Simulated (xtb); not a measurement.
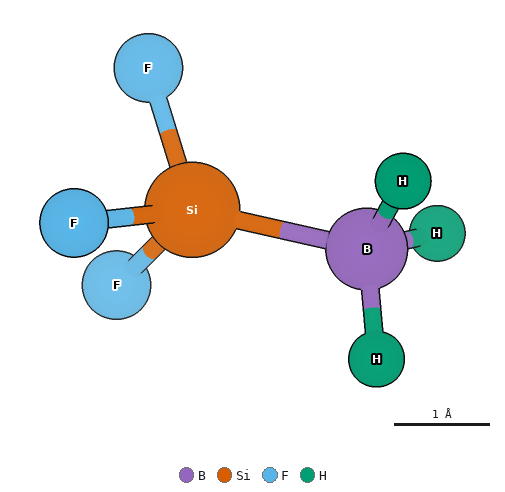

The input geometry (ball-and-stick view, seen at a tilt). Bond lengths as drawn: B–H 1.22 Å, B–Si 1.94 Å and F–Si 1.65 Å.

## Frequency calculation, with input and output: BSiH3F3 (charge −1)

BSiH3F3, charge −1, SMILES [BH3-][Si](F)(F)F, computed with GFN2-xTB (xtb 6.7.1).

The geometry was optimised with GFN2-xTB.

### Input (mol.xyz)
```
8
BF3H3Si
B     -0.618943    -0.309259     0.904667
Si     0.436189     0.218287    -0.637177
F      2.081006     0.120327    -0.656619
F      0.261062    -0.496075    -2.111742
F      0.405387     1.748900    -1.246708
H     -1.807548    -0.142478     0.694595
H     -0.443973    -1.486070     1.167776
H     -0.313180     0.346368     1.885198
```

### File input.inp
```
$chrg -1
$spin 0
$hess
   sccacc=1
$end
```

Launch command:
```bash
xtb mol.xyz --hess --input input.inp --parallel 1 | tee out.txt
```

### The program's output
```
* xtb version 6.7.1
   ID    Z sym.   atoms
    1    5 B      1
    2   14 Si     2
    3    9 F      3-5
    4    1 H      6-8

           -------------------------------------------------
          |                Calculation Setup                |
           -------------------------------------------------

          program call               : xtb mol.xyz --hess --input input.inp --parallel 1
          coordinate file            : mol.xyz
          omp threads                :                     1

           -------------------------------------------------
          |                 G F N 2 - x T B                 |
           -------------------------------------------------

      * Hamiltonian:
        H0-scaling (s, p, d)           1.850000    2.230000    2.230000
        zeta-weighting                 0.500000
      * Dispersion:
        s8                             2.700000
        a1                             0.520000
        a2                             5.000000
        s9                             5.000000
      * Repulsion:
        kExp                           1.500000    1.000000
        rExp                           1.000000
      * Coulomb:
        alpha                          2.000000
        third order                    shell-resolved
        anisotropic                    true
        a3                             3.000000
        a5                             4.000000
        cn-shift                       1.200000
        cn-exp                         4.000000
        max-rad                        5.000000

          ...................................................
          :                      SETUP                      :
          :.................................................:
          :  # basis functions                  29          :
          :  # atomic orbitals                  28          :
          :  # shells                           14          :
          :  # electrons                        32          :
          :  max. iterations                   250          :
          :  Hamiltonian                  GFN2-xTB          :
          :  restarted?                      false          :
          :  GBSA solvation                  false          :
          :  PC potential                    false          :
          :  electronic temp.          300.0000000     K    :
          :  accuracy                    1.0000000          :
          :  -> integral cutoff          0.2500000E+02      :
          :  -> integral neglect         0.1000000E-07      :
          :  -> SCF convergence          0.1000000E-05 Eh   :
          :  -> wf. convergence          0.1000000E-03 e    :
          :  Broyden damping             0.4000000          :
          :  net charge                         -1          :
          :  unpaired electrons                  0          :
          ...................................................

 iter      E             dE          RMSdq      gap      omega  full diag
   1    -19.0298184 -0.190298E+02  0.966E+00    6.55       0.0  T
   2    -19.1544243 -0.124606E+00  0.577E+00    6.62       1.0  T
   3    -19.1648463 -0.104220E-01  0.246E+00    6.11       1.0  T
   4    -19.1665352 -0.168894E-02  0.839E-01    5.98       1.0  T
   5    -19.1674894 -0.954174E-03  0.111E+00    5.84       1.0  T
   6    -19.1675452 -0.558008E-04  0.837E-01    5.94       1.0  T
   7    -19.1705201 -0.297495E-02  0.169E-01    5.97       1.0  T
   8    -19.1705416 -0.214165E-04  0.440E-02    6.00       1.0  T
   9    -19.1705521 -0.105800E-04  0.118E-02    6.00       3.0  T
  10    -19.1705529 -0.751441E-06  0.190E-03    6.00      18.6  T
  11    -19.1705529  0.295657E-07  0.230E-03    6.00      15.4  T
  12    -19.1705529 -0.316615E-07  0.309E-04    6.00     114.4  T
  13    -19.1705529 -0.541686E-09  0.530E-05    6.00     666.7  T

   *** convergence criteria satisfied after 13 iterations ***

         #    Occupation            Energy/Eh            Energy/eV
      -------------------------------------------------------------
         1        2.0000           -0.6979089             -18.9911
       ...           ...                  ...                  ...
        10        2.0000           -0.3139510              -8.5430
        11        2.0000           -0.3119849              -8.4895
        12        2.0000           -0.3119816              -8.4895
        13        2.0000           -0.2908626              -7.9148
        14        2.0000           -0.2028220              -5.5191
        15        2.0000           -0.2027993              -5.5185
        16        2.0000           -0.1971019              -5.3634 (HOMO)
        17                          0.0233002               0.6340 (LUMO)
        18                          0.0233121               0.6344
        19                          0.1733295               4.7165
        20                          0.2160046               5.8778
        21                          0.2160743               5.8797
       ...                                ...                  ...
        28                          1.0459883              28.4628
      -------------------------------------------------------------
                  HL-Gap            0.2204020 Eh            5.9974 eV
             Fermi-level           -0.0869009 Eh           -2.3647 eV

 SCC (total)                   0 d,  0 h,  0 min,  0.010 sec
 SCC setup                      ...        0 min,  0.000 sec (  1.852%)
 Dispersion                     ...        0 min,  0.000 sec (  0.460%)
 classical contributions        ...        0 min,  0.000 sec (  0.224%)
 integral evaluation            ...        0 min,  0.002 sec ( 15.073%)
 iterations                     ...        0 min,  0.006 sec ( 54.541%)
 molecular gradient             ...        0 min,  0.003 sec ( 25.819%)
 printout                       ...        0 min,  0.000 sec (  1.858%)

         :::::::::::::::::::::::::::::::::::::::::::::::::::::
         ::                     SUMMARY                     ::
         :::::::::::::::::::::::::::::::::::::::::::::::::::::
         :: total energy             -19.112664597452 Eh    ::
         :: gradient norm              0.000050228258 Eh/a0 ::
         :: HOMO-LUMO gap              5.997444887865 eV    ::
         ::.................................................::
         :: SCC energy               -19.170551077970 Eh    ::
         :: -> isotropic ES            0.196472396208 Eh    ::
         :: -> anisotropic ES          0.003351366980 Eh    ::
         :: -> anisotropic XC         -0.003248637308 Eh    ::
         :: -> dispersion             -0.005806576471 Eh    ::
         :: repulsion energy           0.057886480518 Eh    ::
         :: add. restraining           0.000000000000 Eh    ::
         :: total charge              -1.000000000000 e     ::
         :::::::::::::::::::::::::::::::::::::::::::::::::::::

           -------------------------------------------------
          |                Numerical Hessian                |
           -------------------------------------------------
step length          :   0.00500
SCC accuracy         :   1.00000
Hessian scale factor :   1.00000
frozen atoms in %    :   0.00000    0
RMS gradient         :   0.00005
estimated CPU  time      0.00 min

writing file <hessian>.

 projected vibrational frequencies (cm⁻¹)
eigval :       -0.00    -0.00    -0.00    -0.00     0.00     0.00
eigval :       89.12   128.86   129.12   252.16   252.26   322.16
eigval :      582.49   686.55   686.72   778.55   778.68   815.42
eigval :     1208.94  1277.75  1277.81  2166.79  2167.37  2271.35
           -------------------------------------------------
          |                Property Printout                |
           -------------------------------------------------

    * Orbital Energies and Occupations

         #    Occupation            Energy/Eh            Energy/eV
      -------------------------------------------------------------
         1        2.0000           -0.6979090             -18.9911
       ...           ...                  ...                  ...
         4        2.0000           -0.4352648             -11.8442
         5        2.0000           -0.3429699              -9.3327
         6        2.0000           -0.3429683              -9.3326
         7        2.0000           -0.3366315              -9.1602
         8        2.0000           -0.3241981              -8.8219
         9        2.0000           -0.3241972              -8.8219
        10        2.0000           -0.3139511              -8.5430
        11        2.0000           -0.3119851              -8.4895
        12        2.0000           -0.3119818              -8.4895
        13        2.0000           -0.2908624              -7.9148
        14        2.0000           -0.2028220              -5.5191
        15        2.0000           -0.2027993              -5.5185
        16        2.0000           -0.1971017              -5.3634 (HOMO)
        17                          0.0233005               0.6340 (LUMO)
        18                          0.0233124               0.6344
        19                          0.1733297               4.7165
        20                          0.2160047               5.8778
        21                          0.2160743               5.8797
        22                          0.4743563              12.9079
        23                          0.4745191              12.9123
        24                          0.4987478              13.5716
        25                          0.5567487              15.1499
        26                          0.9347524              25.4359
        27                          1.0458716              28.4596
        28                          1.0459884              28.4628
      -------------------------------------------------------------
                  HL-Gap            0.2204022 Eh            5.9974 eV
             Fermi-level           -0.0869006 Eh           -2.3647 eV

     #   Z          covCN         q      C6AA      α(0)
     1   5 B        3.690     0.087    20.993     7.422
     2  14 Si       3.055     0.662   156.694    27.154
     3   9 F        0.704    -0.351    12.926     4.245
     4   9 F        0.704    -0.351    12.926     4.245
     5   9 F        0.704    -0.351    12.926     4.245
     6   1 H        0.916    -0.232    13.622     5.773
     7   1 H        0.916    -0.232    13.621     5.772
     8   1 H        0.916    -0.232    13.622     5.773

 Mol. C6AA /au·bohr⁶  :       1449.329830
 Mol. C8AA /au·bohr⁸  :      45339.686125
 Mol. α(0) /au        :         64.629186

Wiberg/Mayer (AO) data.
largest (>0.10) Wiberg bond orders for each atom

 ---------------------------------------------------------------------------
     #   Z sym  total        # sym  WBO       # sym  WBO       # sym  WBO
 ---------------------------------------------------------------------------
     1   5 B    3.693 --     8 H    0.924     6 H    0.924     7 H    0.924
                             2 Si   0.811
     2  14 Si   3.756 --     4 F    0.962     5 F    0.962     3 F    0.962
                             1 B    0.811
     3   9 F    1.063 --     2 Si   0.962
     4   9 F    1.063 --     2 Si   0.962
     5   9 F    1.063 --     2 Si   0.962
     6   1 H    0.946 --     1 B    0.924
     7   1 H    0.946 --     1 B    0.924
     8   1 H    0.946 --     1 B    0.924
 ---------------------------------------------------------------------------

Topologies differ in total number of bonds
Writing topology from bond orders to xtbtopo.mol

molecular dipole:
                 x           y           z       tot (Debye)
 q only:       -0.250      -0.124       0.365
   full:       -0.320      -0.160       0.468       1.496
molecular quadrupole (traceless):
                xx          xy          yy          xz          yz          zz
 q only:        0.549      -2.139       3.757       6.248       3.123      -4.305
  q+dip:        0.582      -2.270       3.988       6.633       3.316      -4.570
   full:        0.639      -2.492       4.377       7.280       3.639      -5.016
Refinement of some symmetry elements was terminated before convergence was reached.
Some symmetry elements may remain unidentified.
Molecule has the following symmetry elements: (C3) 3*(sigma)
It seems to be the C3v point group

           -------------------------------------------------
          |               Frequency Printout                |
           -------------------------------------------------
 projected vibrational frequencies (cm⁻¹)
eigval :       -0.00    -0.00    -0.00    -0.00     0.00     0.00
eigval :       89.12   128.86   129.12   252.16   252.26   322.16
eigval :      582.49   686.55   686.72   778.55   778.68   815.42
eigval :     1208.94  1277.75  1277.81  2166.79  2167.37  2271.35
 reduced masses (amu)
   1: 18.01   2: 15.29   3: 16.52   4: 17.60   5: 20.56   6: 18.37   7:  1.63   8: 14.86
   9: 14.86  10: 19.80  11: 19.80  12: 18.88  13: 14.08  14: 20.90  15: 20.90  16:  6.14
  17:  6.13  18: 21.46  19:  3.11  20:  1.49  21:  1.49  22:  1.81  23:  1.81  24:  1.26
 IR intensities (km·mol⁻¹)
   1:  1.24   2: 11.24   3:  3.00   4:  4.76   5:  5.67   6: 10.26   7:  0.01   8: 14.30
   9: 14.60  10: 18.00  11: 18.03  12: 59.67  13:  2.83  14:253.49  15:251.86  16: 21.70
  17: 20.80  18:361.93  19:145.76  20:100.13  21: 99.30  22:484.29  23:483.91  24:203.29
 Raman intensities (Ä⁴*amu⁻¹)
   1:  0.00   2:  0.00   3:  0.00   4:  0.00   5:  0.00   6:  0.00   7:  0.00   8:  0.00
   9:  0.00  10:  0.00  11:  0.00  12:  0.00  13:  0.00  14:  0.00  15:  0.00  16:  0.00
  17:  0.00  18:  0.00  19:  0.00  20:  0.00  21:  0.00  22:  0.00  23:  0.00  24:  0.00
 output can be read by thermo (or use thermo option).
 writing <g98.out> molden fake output.
 recommended (thermochemical) frequency scaling factor: 1.0
           -------------------------------------------------
          |             Thermodynamic Functions             |
           -------------------------------------------------

c3v symmetry found (for desy threshold:  0.10E+00) used in thermo

          ...................................................
          :                      SETUP                      :
          :.................................................:
          :  # frequencies                          18      :
          :  # imaginary freq.                       0      :
          :  linear?                             false      :
          :  only rotor calc.                    false      :
          :  symmetry                              c3v      :
          :  rotational number                       3      :
          :  scaling factor                  1.0000000      :
          :  rotor cutoff                   50.0000000 cm⁻¹ :
          :  imag. cutoff                  -20.0000000 cm⁻¹ :
          :.................................................:

    mode    ω/cm⁻¹     T·S(HO)/kcal·mol⁻¹    T·S(FR)/kcal·mol⁻¹   T·S(vib)
   ------------------------------------------------------------------------
       1     89.12    -1.09696 ( 90.99%)    -0.88493 (  9.01%)    -1.07785
       2    128.86    -0.88342 ( 97.78%)    -0.77583 (  2.22%)    -0.88104
       3    129.12    -0.88225 ( 97.80%)    -0.77522 (  2.20%)    -0.87990
       4    252.16    -0.51146 ( 99.85%)    -0.57708 (  0.15%)    -0.51156
       5    252.26    -0.51126 ( 99.85%)    -0.57697 (  0.15%)    -0.51136
   ------------------------------------------------------------------------

   temp. (K)  partition function   enthalpy   heat capacity  entropy
                                   cal/mol     cal/K/mol   cal/K/mol   J/K/mol
 298.15  VIB   42.1                 2615.572     16.137     16.125
         ROT  0.420E+05              888.752      2.981     24.137
         INT  0.177E+07             3504.325     19.118     40.262
         TR   0.952E+27             1481.254      4.968     39.668
         TOT                        4985.5786    24.0859    79.9299   334.4267

       T/K    H(0)-H(T)+PV         H(T)/Eh          T*S/Eh         G(T)/Eh
   ------------------------------------------------------------------------
    298.15    0.794503E-02    0.441043E-01    0.379773E-01    0.612704E-02
   ------------------------------------------------------------------------

         :::::::::::::::::::::::::::::::::::::::::::::::::::::
         ::                  THERMODYNAMIC                  ::
         :::::::::::::::::::::::::::::::::::::::::::::::::::::
         :: total free energy         -19.106537556122 Eh   ::
         ::.................................................::
         :: total energy              -19.112664597461 Eh   ::
         :: zero point energy           0.036159296179 Eh   ::
         :: G(RRHO) w/o ZPVE           -0.030032254840 Eh   ::
         :: G(RRHO) contrib.            0.006127041339 Eh   ::
         :::::::::::::::::::::::::::::::::::::::::::::::::::::

           -------------------------------------------------
          | TOTAL ENERGY              -19.112664597461 Eh   |
          | TOTAL ENTHALPY            -19.068560276095 Eh   |
          | TOTAL FREE ENERGY         -19.106537556122 Eh   |
          | GRADIENT NORM               0.000050036327 Eh/α |
          | HOMO-LUMO GAP               5.997449980904 eV   |
           -------------------------------------------------

------------------------------------------------------------------------
------------------------------------------------------------------------
 total:
 *  cpu-time:     0 d,  0 h,  0 min,  0.265 sec
 * ratio c/w:     0.995 speedup
 SCF:
 *  cpu-time:     0 d,  0 h,  0 min,  0.010 sec
 * ratio c/w:     1.000 speedup
 analytical hessian:
 *  cpu-time:     0 d,  0 h,  0 min,  0.236 sec
 * ratio c/w:     0.995 speedup
```

### File vibspectrum
```
$vibrational spectrum
#  mode     symmetry     wave number   IR intensity    selection rules
#                         cm**(-1)      (km*mol⁻¹)        IR
     1                      -0.00         0.00000          -
     2                      -0.00         0.00000          -
     3                      -0.00         0.00000          -
     4                      -0.00         0.00000          -
     5                       0.00         0.00000          -
     6                       0.00         0.00000          -
     7        a             89.12         0.00711         NO
     8        a            128.86        14.29860         YES
     9        a            129.12        14.60057         YES
    10        a            252.16        17.99728         YES
    11        a            252.26        18.02993         YES
    12        a            322.16        59.67265         YES
    13        a            582.49         2.83349         YES
    14        a            686.55       253.49431         YES
    15        a            686.72       251.85679         YES
    16        a            778.55        21.69883         YES
    17        a            778.68        20.80425         YES
    18        a            815.42       361.92874         YES
    19        a           1208.94       145.76062         YES
    20        a           1277.75       100.13366         YES
    21        a           1277.81        99.30306         YES
    22        a           2166.79       484.28920         YES
    23        a           2167.37       483.90800         YES
    24        a           2271.35       203.29152         YES
$end
```

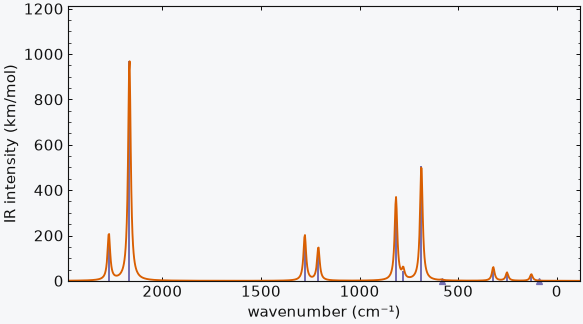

Harmonic infrared spectrum, unscaled: sticks (degenerate modes added up, dark ones marked on the axis) with a Lorentzian envelope of 16 cm⁻¹ full width, scaled to the tallest stick. 18 modes from 89 to 2271 cm⁻¹, none imaginary. The strongest line is at 2167 cm⁻¹ (968 km/mol).

### Summary

```tsv
quantity	value
outcome	converged
electrons treated	32
total energy	−19.112665 hartree
dispersion energy	−0.005807 hartree
basis functions	29
HOMO	−5.36 eV
LUMO	0.63 eV
zero-point energy	0.036159 hartree
wavenumbers, lowest and highest	89 and 2271 cm⁻¹
hardware	1 thread of Intel Xeon @ 2.70GHz, 189 GiB of memory available, shared host
peak memory	0.071 GiB
```

### Notes

Settings chosen away from the usual ones: method = gfn2-xtb; task = frequencies; x = {"hess_scc_accuracy": 1}; geo = {"prev": "A"}.
